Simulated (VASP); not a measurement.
# Geometry relaxation, with input and output: CuSi64 (part 1 of 5)

The run: geometry relaxation of CuSi64 (defect cell, 65 atoms in the cell). Method and program: Kohn-Sham DFT of a periodic cell, LDA, VASP PAW LDA potentials, recommended (VASP 6.6.1).

The run did not end well.

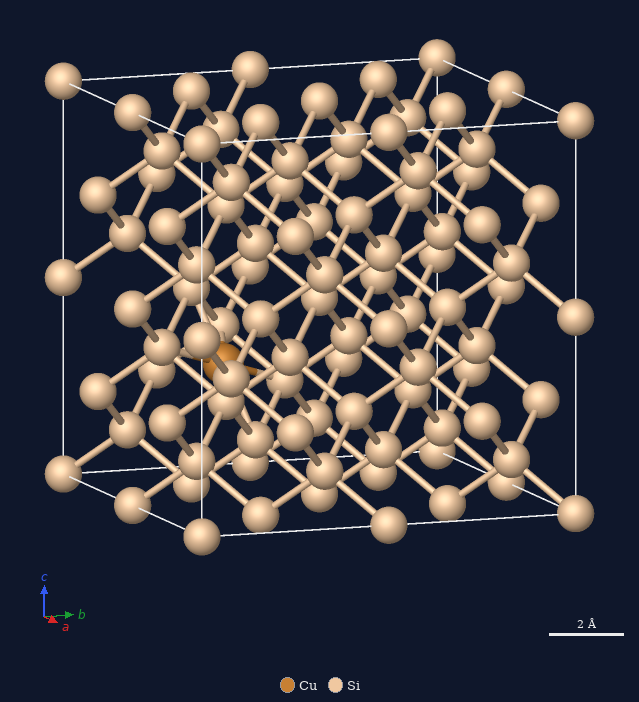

*The structure as given in the input (ball-and-stick view of the cell of the calculation, seen slightly off an axis).*

INCAR:
```
SYSTEM = CuSi64
  PREC = Accurate
  ENCUT = 520
  EDIFF = 1E-7
  ISMEAR = 0
  SIGMA = 0.03
  LREAL = .False.
  LASPH = .True.
  NELM = 80
  ALGO = Normal
  ISIF = 2
  LWAVE = .False.
  LCHARG = .False.
  GGA = CA
  IBRION = 2
  NSW = 60
  EDIFFG = -0.02
```

KPOINTS:
```
regular mesh
0
Gamma
  2 2 2
  0 0 0
```

POSCAR:
```
CuSi64
1.0
   10.8620000000      0.0000000000      0.0000000000
    0.0000000000     10.8620000000      0.0000000000
    0.0000000000      0.0000000000     10.8620000000
Cu Si
1 64
Direct
    0.3125000000      0.3125000000      0.3125000000
    0.5000000000      0.2500000000      0.2500000000
    0.2500000000      0.5000000000      0.2500000000
    0.2500000000      0.2500000000      0.5000000000
    0.1250000000      0.3750000000      0.3750000000
    0.3750000000      0.1250000000      0.3750000000
    0.3750000000      0.3750000000      0.1250000000
    0.5000000000      0.5000000000      0.5000000000
    0.0000000000      0.2500000000      0.2500000000
    0.2500000000      0.0000000000      0.2500000000
    0.2500000000      0.2500000000      0.0000000000
    0.1250000000      0.1250000000      0.1250000000
    0.6250000000      0.3750000000      0.3750000000
    0.3750000000      0.6250000000      0.3750000000
    0.3750000000      0.3750000000      0.6250000000
    0.0000000000      0.5000000000      0.5000000000
    0.5000000000      0.0000000000      0.5000000000
    0.5000000000      0.5000000000      0.0000000000
    0.1250000000      0.1250000000      0.6250000000
    0.1250000000      0.6250000000      0.1250000000
    0.6250000000      0.1250000000      0.1250000000
    0.0000000000      0.0000000000      0.5000000000
    0.0000000000      0.5000000000      0.0000000000
    0.5000000000      0.0000000000      0.0000000000
    0.5000000000      0.2500000000      0.7500000000
    0.5000000000      0.7500000000      0.2500000000
    0.2500000000      0.5000000000      0.7500000000
    0.7500000000      0.5000000000      0.2500000000
    0.2500000000      0.7500000000      0.5000000000
    0.7500000000      0.2500000000      0.5000000000
    0.1250000000      0.6250000000      0.6250000000
    0.6250000000      0.1250000000      0.6250000000
    0.6250000000      0.6250000000      0.1250000000
    0.1250000000      0.3750000000      0.8750000000
    0.1250000000      0.8750000000      0.3750000000
    0.3750000000      0.1250000000      0.8750000000
    0.8750000000      0.1250000000      0.3750000000
    0.3750000000      0.8750000000      0.1250000000
    0.8750000000      0.3750000000      0.1250000000
    0.0000000000      0.0000000000      0.0000000000
    0.0000000000      0.2500000000      0.7500000000
    0.0000000000      0.7500000000      0.2500000000
    0.2500000000      0.0000000000      0.7500000000
    0.7500000000      0.0000000000      0.2500000000
    0.2500000000      0.7500000000      0.0000000000
    0.7500000000      0.2500000000      0.0000000000
    0.6250000000      0.6250000000      0.6250000000
    0.6250000000      0.3750000000      0.8750000000
    0.6250000000      0.8750000000      0.3750000000
    0.3750000000      0.6250000000      0.8750000000
    0.8750000000      0.6250000000      0.3750000000
    0.3750000000      0.8750000000      0.6250000000
    0.8750000000      0.3750000000      0.6250000000
    0.5000000000      0.7500000000      0.7500000000
    0.7500000000      0.5000000000      0.7500000000
    0.7500000000      0.7500000000      0.5000000000
    0.1250000000      0.8750000000      0.8750000000
    0.8750000000      0.1250000000      0.8750000000
    0.8750000000      0.8750000000      0.1250000000
    0.0000000000      0.7500000000      0.7500000000
    0.7500000000      0.0000000000      0.7500000000
    0.7500000000      0.7500000000      0.0000000000
    0.6250000000      0.8750000000      0.8750000000
    0.8750000000      0.6250000000      0.8750000000
    0.8750000000      0.8750000000      0.6250000000
```

Launch command:
```bash
cat potpaw_LDA.64/Cu/POTCAR potpaw_LDA.64/Si/POTCAR > POTCAR
mpirun -np 1 vasp_std > vasp.out
```

OSZICAR:
```
N       E                     dE             d eps       ncg     rms          rms(c)
DAV:   1     0.896379070563E+03    0.89638E+03   -0.10149E+05  1328   0.135E+03
DAV:   2    -0.251738511810E+03   -0.11481E+04   -0.10784E+04  1424   0.220E+02
DAV:   3    -0.387749032055E+03   -0.13601E+03   -0.13091E+03  1720   0.716E+01
DAV:   4    -0.394451421190E+03   -0.67024E+01   -0.66520E+01  2064   0.213E+01
DAV:   5    -0.394606475775E+03   -0.15505E+00   -0.15417E+00  1672   0.227E+00    0.316E+01
DAV:   6    -0.389638589267E+03    0.49679E+01   -0.85502E+01  1992   0.773E+01    0.208E+01
DAV:   7    -0.384590811027E+03    0.50478E+01   -0.51644E+01  1992   0.561E+01    0.132E+01
DAV:   8    -0.385796188392E+03   -0.12054E+01   -0.20487E+01  2112   0.184E+01    0.103E+01
DAV:   9    -0.384084941112E+03    0.17112E+01   -0.13045E+01  1936   0.332E+01    0.158E+00
DAV:  10    -0.384155728978E+03   -0.70788E-01   -0.13131E+00  2096   0.573E+00    0.971E-01
DAV:  11    -0.384159757527E+03   -0.40285E-02   -0.67980E-02  2104   0.613E-01    0.838E-01
DAV:  12    -0.384162387443E+03   -0.26299E-02   -0.22229E-02  1952   0.179E+00    0.621E-01
DAV:  13    -0.384160425903E+03    0.19615E-02   -0.11945E-02  1896   0.615E-01    0.377E-01
DAV:  14    -0.384159318670E+03    0.11072E-02   -0.29168E-03  2000   0.523E-01    0.192E-01
DAV:  15    -0.384159243888E+03    0.74782E-04   -0.10164E-03  2088   0.112E-01    0.148E-01
DAV:  16    -0.384159140897E+03    0.10299E-03   -0.88084E-05  2064   0.910E-02    0.107E-01
DAV:  17    -0.384159060545E+03    0.80351E-04   -0.30641E-04  2016   0.182E-01    0.320E-02
DAV:  18    -0.384159065935E+03   -0.53892E-05   -0.13166E-04  1938   0.284E-02    0.230E-02
DAV:  19    -0.384159065199E+03    0.73600E-06   -0.49822E-06  2040   0.136E-02    0.181E-02
DAV:  20    -0.384159062905E+03    0.22940E-05   -0.89264E-06  1906   0.297E-02    0.101E-02
DAV:  21    -0.384159063117E+03   -0.21219E-06   -0.62727E-06  2048   0.124E-02    0.695E-03
DAV:  22    -0.384159063072E+03    0.45162E-07   -0.60081E-07  1426   0.185E-03
   1 F= -.38415906E+03 E0= -.38415452E+03  d E =-.384159E+03
       N       E                     dE             d eps       ncg     rms          rms(c)
DAV:   1    -0.384413801848E+03   -0.25474E+00   -0.83602E+00  1536   0.656E+00    0.150E+00
DAV:   2    -0.384481735836E+03   -0.67934E-01   -0.85490E-01  1888   0.228E+00    0.606E-01
DAV:   3    -0.384472637428E+03    0.90984E-02   -0.54991E-02  2064   0.209E+00    0.465E-01
DAV:   4    -0.384471395240E+03    0.12422E-02   -0.22306E-02  1936   0.126E+00    0.363E-01
DAV:   5    -0.384470918241E+03    0.47700E-03   -0.30181E-03  2112   0.344E-01    0.190E-01
DAV:   6    -0.384470907590E+03    0.10651E-04   -0.10748E-03  2088   0.203E-01    0.610E-02
DAV:   7    -0.384470885169E+03    0.22421E-04   -0.21450E-04  2098   0.134E-01    0.235E-02
DAV:   8    -0.384470882727E+03    0.24418E-05   -0.28372E-05  1552   0.895E-03    0.173E-02
DAV:   9    -0.384470882308E+03    0.41881E-06   -0.72195E-06  2004   0.803E-03    0.421E-03
DAV:  10    -0.384470882044E+03    0.26463E-06   -0.18628E-06  1832   0.118E-02    0.285E-03
DAV:  11    -0.384470882058E+03   -0.14297E-07   -0.32266E-07  1082   0.102E-03
   2 F= -.38447088E+03 E0= -.38446647E+03  d E =-.311819E+00
       N       E                     dE             d eps       ncg     rms          rms(c)
DAV:   1    -0.384471495163E+03   -0.61312E-03   -0.24323E-02  1532   0.345E-01    0.809E-02
DAV:   2    -0.384471685929E+03   -0.19077E-03   -0.23786E-03  1864   0.119E-01    0.288E-02
DAV:   3    -0.384471662104E+03    0.23825E-04   -0.11286E-04  2136   0.807E-02    0.184E-02
DAV:   4    -0.384471659956E+03    0.21487E-05   -0.58255E-05  1912   0.607E-02    0.127E-02
DAV:   5    -0.384471658969E+03    0.98650E-06   -0.91476E-06  2024   0.273E-02    0.716E-03
DAV:   6    -0.384471658968E+03    0.90222E-09   -0.22049E-06  1904   0.436E-03    0.275E-03
DAV:   7    -0.384471658913E+03    0.54843E-07   -0.61798E-07  1408   0.828E-03
   3 F= -.38447166E+03 E0= -.38446724E+03  d E =-.312596E+00
       N       E                     dE             d eps       ncg     rms          rms(c)
DAV:   1    -0.384518773658E+03   -0.47115E-01   -0.85109E-01  1368   0.182E+00    0.555E-01
DAV:   2    -0.384525729423E+03   -0.69558E-02   -0.83355E-02  1968   0.114E+00    0.225E-01
DAV:   3    -0.384524938309E+03    0.79111E-03   -0.65399E-03  2106   0.786E-01    0.136E-01
DAV:   4    -0.384524737811E+03    0.20050E-03   -0.17897E-03  1968   0.391E-01    0.734E-02
DAV:   5    -0.384524685812E+03    0.51999E-04   -0.49537E-04  2160   0.143E-01    0.271E-02
DAV:   6    -0.384524684819E+03    0.99376E-06   -0.81518E-05  1952   0.285E-02    0.208E-02
DAV:   7    -0.384524682298E+03    0.25209E-05   -0.17290E-05  2016   0.400E-02    0.104E-02
DAV:   8    -0.384524682079E+03    0.21835E-06   -0.47456E-06  1976   0.681E-03    0.399E-03
DAV:   9    -0.384524682063E+03    0.16560E-07   -0.86436E-07  1920   0.472E-03
   4 F= -.38452468E+03 E0= -.38452014E+03  d E =-.530231E-01
       N       E                     dE             d eps       ncg     rms          rms(c)
DAV:   1    -0.384532353870E+03   -0.76718E-02   -0.41376E-01  1368   0.127E+00    0.382E-01
DAV:   2    -0.384535715834E+03   -0.33620E-02   -0.40266E-02  1960   0.795E-01    0.156E-01
DAV:   3    -0.384535342609E+03    0.37323E-03   -0.32117E-03  2130   0.547E-01    0.942E-02
DAV:   4    -0.384535245179E+03    0.97430E-04   -0.84261E-04  1992   0.270E-01    0.510E-02
DAV:   5    -0.384535219476E+03    0.25704E-04   -0.23474E-04  2132   0.961E-02    0.183E-02
DAV:   6    -0.384535219139E+03    0.33648E-06   -0.39934E-05  1976   0.224E-02    0.147E-02
DAV:   7    -0.384535217890E+03    0.12491E-05   -0.86063E-06  2044   0.281E-02    0.742E-03
DAV:   8    -0.384535217743E+03    0.14657E-06   -0.22524E-06  1976   0.520E-03    0.283E-03
DAV:   9    -0.384535217734E+03    0.95315E-08   -0.32113E-07  1318   0.202E-03
   5 F= -.38453522E+03 E0= -.38453058E+03  d E =-.635588E-01
       N       E                     dE             d eps       ncg     rms          rms(c)
DAV:   1    -0.384544160110E+03   -0.89424E-02   -0.26626E-01  1376   0.102E+00    0.290E-01
```

Parts of OUTCAR:
```
SYSTEM = CuSi64
   PREC = Accurate
   ENCUT = 520
   EDIFF = 1E-7
   ISMEAR = 0
   LREAL = .False.
   LASPH = .True.
   NELM = 80
   ISIF = 2
   GGA = CA
   IBRION = 2
   NSW = 60
   EDIFFG = -0.02

 ion  position               nearest neighbor table
   1  0.312  0.312  0.312-   2 2.25   3 2.25   4 2.25   5 2.25   6 2.25   7 2.25
   2  0.500  0.250  0.250-   1 2.25   6 2.35   7 2.35  13 2.35  21 2.35
   3  0.250  0.500  0.250-   1 2.25   5 2.35   7 2.35  14 2.35  20 2.35
   4  0.250  0.250  0.500-   1 2.25   5 2.35   6 2.35  15 2.35  19 2.35
   5  0.125  0.375  0.375-   1 2.25   3 2.35   4 2.35   9 2.35  16 2.35
   6  0.375  0.125  0.375-   1 2.25   2 2.35   4 2.35  10 2.35  17 2.35
   7  0.375  0.375  0.125-   1 2.25   2 2.35   3 2.35  11 2.35  18 2.35
   8  0.500  0.500  0.500-  13 2.35  14 2.35  15 2.35  47 2.35
   9  0.000  0.250  0.250-   5 2.35  12 2.35  37 2.35  39 2.35
  10  0.250  0.000  0.250-   6 2.35  12 2.35  35 2.35  38 2.35
  11  0.250  0.250  0.000-   7 2.35  12 2.35  34 2.35  36 2.35
  12  0.125  0.125  0.125-   9 2.35  10 2.35  11 2.35  40 2.35
  13  0.625  0.375  0.375-   2 2.35   8 2.35  28 2.35  30 2.35
  14  0.375  0.625  0.375-   3 2.35   8 2.35  26 2.35  29 2.35
  15  0.375  0.375  0.625-   4 2.35   8 2.35  25 2.35  27 2.35
  16  0.000  0.500  0.500-   5 2.35  31 2.35  51 2.35  53 2.35
  17  0.500  0.000  0.500-   6 2.35  32 2.35  49 2.35  52 2.35
  18  0.500  0.500  0.000-   7 2.35  33 2.35  48 2.35  50 2.35
  19  0.125  0.125  0.625-   4 2.35  22 2.35  41 2.35  43 2.35
  20  0.125  0.625  0.125-   3 2.35  23 2.35  42 2.35  45 2.35
  21  0.625  0.125  0.125-   2 2.35  24 2.35  44 2.35  46 2.35
  22  0.000  0.000  0.500-  19 2.35  35 2.35  37 2.35  65 2.35
  23  0.000  0.500  0.000-  20 2.35  34 2.35  39 2.35  64 2.35
  24  0.500  0.000  0.000-  21 2.35  36 2.35  38 2.35  63 2.35
  25  0.500  0.250  0.750-  15 2.35  32 2.35  36 2.35  48 2.35
  26  0.500  0.750  0.250-  14 2.35  33 2.35  38 2.35  49 2.35
  27  0.250  0.500  0.750-  15 2.35  31 2.35  34 2.35  50 2.35
  28  0.750  0.500  0.250-  13 2.35  33 2.35  39 2.35  51 2.35
  29  0.250  0.750  0.500-  14 2.35  31 2.35  35 2.35  52 2.35
  30  0.750  0.250  0.500-  13 2.35  32 2.35  37 2.35  53 2.35
  31  0.125  0.625  0.625-  16 2.35  27 2.35  29 2.35  60 2.35
  32  0.625  0.125  0.625-  17 2.35  25 2.35  30 2.35  61 2.35
  33  0.625  0.625  0.125-  18 2.35  26 2.35  28 2.35  62 2.35
  34  0.125  0.375  0.875-  11 2.35  23 2.35  27 2.35  41 2.35
  35  0.125  0.875  0.375-  10 2.35  22 2.35  29 2.35  42 2.35
  36  0.375  0.125  0.875-  11 2.35  24 2.35  25 2.35  43 2.35
  37  0.875  0.125  0.375-   9 2.35  22 2.35  30 2.35  44 2.35
  38  0.375  0.875  0.125-  10 2.35  24 2.35  26 2.35  45 2.35
  39  0.875  0.375  0.125-   9 2.35  23 2.35  28 2.35  46 2.35
  40  0.000  0.000  0.000-  12 2.35  57 2.35  58 2.35  59 2.35
  41  0.000  0.250  0.750-  19 2.35  34 2.35  53 2.35  58 2.35
  42  0.000  0.750  0.250-  20 2.35  35 2.35  51 2.35  59 2.35
  43  0.250  0.000  0.750-  19 2.35  36 2.35  52 2.35  57 2.35
  44  0.750  0.000  0.250-  21 2.35  37 2.35  49 2.35  59 2.35
  45  0.250  0.750  0.000-  20 2.35  38 2.35  50 2.35  57 2.35
  46  0.750  0.250  0.000-  21 2.35  39 2.35  48 2.35  58 2.35
  47  0.625  0.625  0.625-   8 2.35  54 2.35  55 2.35  56 2.35
  48  0.625  0.375  0.875-  18 2.35  25 2.35  46 2.35  55 2.35
  49  0.625  0.875  0.375-  17 2.35  26 2.35  44 2.35  56 2.35
  50  0.375  0.625  0.875-  18 2.35  27 2.35  45 2.35  54 2.35
  51  0.875  0.625  0.375-  16 2.35  28 2.35  42 2.35  56 2.35
  52  0.375  0.875  0.625-  17 2.35  29 2.35  43 2.35  54 2.35
  53  0.875  0.375  0.625-  16 2.35  30 2.35  41 2.35  55 2.35
  54  0.500  0.750  0.750-  47 2.35  50 2.35  52 2.35  63 2.35
  55  0.750  0.500  0.750-  47 2.35  48 2.35  53 2.35  64 2.35
  56  0.750  0.750  0.500-  47 2.35  49 2.35  51 2.35  65 2.35
  57  0.125  0.875  0.875-  40 2.35  43 2.35  45 2.35  60 2.35
  58  0.875  0.125  0.875-  40 2.35  41 2.35  46 2.35  61 2.35
  59  0.875  0.875  0.125-  40 2.35  42 2.35  44 2.35  62 2.35
  60  0.000  0.750  0.750-  31 2.35  57 2.35  64 2.35  65 2.35
  61  0.750  0.000  0.750-  32 2.35  58 2.35  63 2.35  65 2.35
  62  0.750  0.750  0.000-  33 2.35  59 2.35  63 2.35  64 2.35
  63  0.625  0.875  0.875-  24 2.35  54 2.35  61 2.35  62 2.35
  64  0.875  0.625  0.875-  23 2.35  55 2.35  60 2.35  62 2.35
  65  0.875  0.875  0.625-  22 2.35  56 2.35  60 2.35  61 2.35

  LATTYP: Found a simple cubic cell.
 ALAT       =    10.8620000000

  Lattice vectors:

 A1 = (  10.8620000000,   0.0000000000,   0.0000000000)
 A2 = (   0.0000000000,  10.8620000000,   0.0000000000)
 A3 = (   0.0000000000,   0.0000000000,  10.8620000000)

Analysis of symmetry for initial positions (statically):
=====================================================================
 Subroutine PRICEL returns:
 Original cell was already a primitive cell.

 Routine SETGRP: Setting up the symmetry group for a
 simple cubic supercell.

 Subroutine GETGRP returns: Found 12 space group operations
 (whereof  6 operations were pure point group operations)
 out of a pool of 48 trial point group operations.

The static configuration has the point symmetry C_3v.
 The point group associated with its full space group is D_3d.

Analysis of symmetry for dynamics (positions and initial velocities):
=====================================================================
 Subroutine PRICEL returns:
 Original cell was already a primitive cell.

 Routine SETGRP: Setting up the symmetry group for a
 simple cubic supercell.

 Subroutine GETGRP returns: Found 12 space group operations
 (whereof  6 operations were pure point group operations)
 out of a pool of 48 trial point group operations.

The dynamic configuration has the point symmetry C_3v.
 The point group associated with its full space group is D_3d.

 Subroutine INISYM returns: Found 12 space group operations
 (whereof  6 operations are pure point group operations),
 and found     1 'primitive' translations

----------------------------------------------------------------------------------------

                                     Primitive cell

  volume of cell :    1281.5318

  direct lattice vectors                    reciprocal lattice vectors
    10.862000000  0.000000000  0.000000000     0.092064077  0.000000000  0.000000000
     0.000000000 10.862000000  0.000000000     0.000000000  0.092064077  0.000000000
     0.000000000  0.000000000 10.862000000     0.000000000  0.000000000  0.092064077

  length of vectors
    10.862000000 10.862000000 10.862000000     0.092064077  0.092064077  0.092064077

  position of ions in fractional coordinates (direct lattice)
     0.312500000  0.312500000  0.312500000
     0.500000000  0.250000000  0.250000000
     0.250000000  0.500000000  0.250000000
     0.250000000  0.250000000  0.500000000
     0.125000000  0.375000000  0.375000000
     0.375000000  0.125000000  0.375000000
     0.375000000  0.375000000  0.125000000
     0.500000000  0.500000000  0.500000000
     0.000000000  0.250000000  0.250000000
     0.250000000  0.000000000  0.250000000
     0.250000000  0.250000000  0.000000000
     0.125000000  0.125000000  0.125000000
     0.625000000  0.375000000  0.375000000
     0.375000000  0.625000000  0.375000000
     0.375000000  0.375000000  0.625000000
     0.000000000  0.500000000  0.500000000
     0.500000000  0.000000000  0.500000000
     0.500000000  0.500000000  0.000000000
     0.125000000  0.125000000  0.625000000
     0.125000000  0.625000000  0.125000000
     0.625000000  0.125000000  0.125000000
     0.000000000  0.000000000  0.500000000
     0.000000000  0.500000000  0.000000000
     0.500000000  0.000000000  0.000000000
     0.500000000  0.250000000  0.750000000
     0.500000000  0.750000000  0.250000000
     0.250000000  0.500000000  0.750000000
     0.750000000  0.500000000  0.250000000
     0.250000000  0.750000000  0.500000000
     0.750000000  0.250000000  0.500000000
     0.125000000  0.625000000  0.625000000
     0.625000000  0.125000000  0.625000000
     0.625000000  0.625000000  0.125000000
     0.125000000  0.375000000  0.875000000
     0.125000000  0.875000000  0.375000000
     0.375000000  0.125000000  0.875000000
     0.875000000  0.125000000  0.375000000
     0.375000000  0.875000000  0.125000000
     0.875000000  0.375000000  0.125000000
     0.000000000  0.000000000  0.000000000
     0.000000000  0.250000000  0.750000000
     0.000000000  0.750000000  0.250000000
     0.250000000  0.000000000  0.750000000
     0.750000000  0.000000000  0.250000000
     0.250000000  0.750000000  0.000000000
     0.750000000  0.250000000  0.000000000
     0.625000000  0.625000000  0.625000000
     0.625000000  0.375000000  0.875000000
     0.625000000  0.875000000  0.375000000
     0.375000000  0.625000000  0.875000000
     0.875000000  0.625000000  0.375000000
     0.375000000  0.875000000  0.625000000
     0.875000000  0.375000000  0.625000000
     0.500000000  0.750000000  0.750000000
     0.750000000  0.500000000  0.750000000
     0.750000000  0.750000000  0.500000000
     0.125000000  0.875000000  0.875000000
     0.875000000  0.125000000  0.875000000
     0.875000000  0.875000000  0.125000000
     0.000000000  0.750000000  0.750000000
     0.750000000  0.000000000  0.750000000
     0.750000000  0.750000000  0.000000000
     0.625000000  0.875000000  0.875000000
     0.875000000  0.625000000  0.875000000
     0.875000000  0.875000000  0.625000000
```

Run time: the LDA relaxation behind this (65 atoms in its input) was stopped at its time limit after 3.4 h of wall time on one MPI rank of Intel Xeon Platinum 8375C (Ice Lake). The host was shared with other jobs, which can slow a run.
